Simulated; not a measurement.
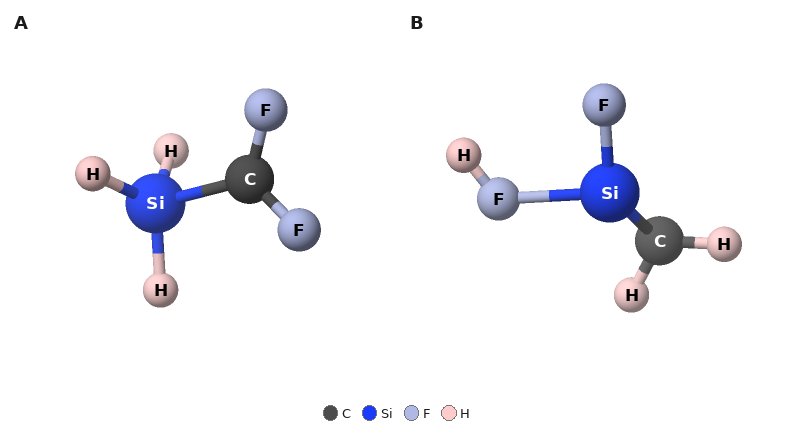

2 stationary structures of one formula. Charge +1, singlet. Geometries: PBE-D4/def2-SVP. Electronic energies: PBE-D4/def2-SVP, without zero-point energy. No frequency run is at hand to confirm each as a minimum. Each is one conformer, not always the lowest.

**Which structure is the most stable?**

B is lowest (C1); A lies 67.0 kJ/mol above it (Cs).

Run times: of two timed runs behind this (inputs of 7 atoms), the shorter took 14 s of wall time and the longer 20 s, on 2 threads of Intel Xeon Platinum 8259CL. The hosts were shared, so the times are rough. The program was a development build.
